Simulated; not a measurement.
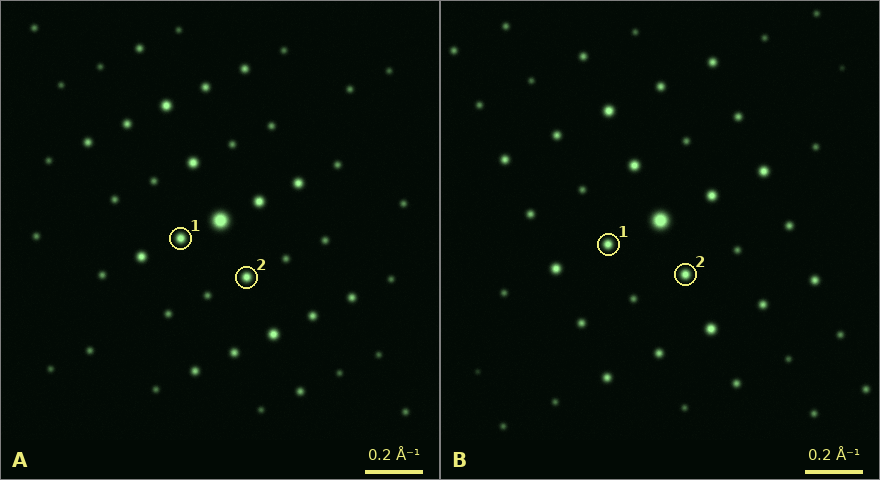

Kinematic electron diffraction patterns (300 kV, B = 0.5 Å², same scale) along [1-10] of the run's own cell, for the start and the end of one relaxation of WS3 with DFT PBE, scalar-relativistic, plane waves, PAW. k mesh 6×6×8. The start is a generated model structure, and the relaxation ends in the nearest stationary point of its symmetry, not necessarily the ground state. Spot 1 is 0 0 -1 and spot 2 is 1 1 0 in both.

Start structure:

```
W S
1.0
     6.68191    0.00000    0.00000
     0.00000    6.68191    0.00000
     0.00000    0.00000    4.95785
W S
2 6
Direct
  0.50000 0.00000 0.93360
  0.00000 0.50000 0.06640
  0.25000 0.75000 0.00000
  0.75000 0.75000 0.00000
  0.75000 0.25000 0.00000
  0.25000 0.25000 0.00000
  0.50000 0.00000 0.49400
  0.00000 0.50000 0.50600
```

Q: Which pattern belongs to the start structure, and which to the relaxed one?

A: B is the start: its cell gives d(1) = 4.958 Å, d(2) = 4.725 Å and an angle of 90.0°. A is the relaxed structure, with d(1) = 6.567 Å (+32.5 %), d(2) = 4.503 Å (-4.7 %) and 90.0°.

Q: Name reflections whose intensity changes strongly on relaxation.

A: 1 1 2 goes from 20 to 9.3 % of the strongest spot; 0 0 3 goes from 4.9 to 9.4 % of the strongest spot.

Q: Summarise the relaxation behind the change.

A: The volume changed by +20.3 % to 33.29 Å³ an atom; with the mean shift removed, the atoms moved by up to 0.61 Å relative to the cell; the space group stayed P4/nmm (No. 129); the free energy fell by 90 meV an atom. Relaxed cell: a = 6.368 Å, b = 6.368 Å, c = 6.567 Å, α = 90.00°, β = 90.00°, γ = 90.00°.

Time and hardware: the PBE cell relaxation behind this (8 atoms in its input) took 4.2 min on 4 threads of AMD EPYC (Zen 3), with a peak memory of 0.91 GiB. Launch command: `dft run input.yaml --threads 4 --pin off --max-ram 12288MiB --backend cpu --events-out ev --progress --plain --runs-dir out`. The host was shared with other jobs. The program was a development build.
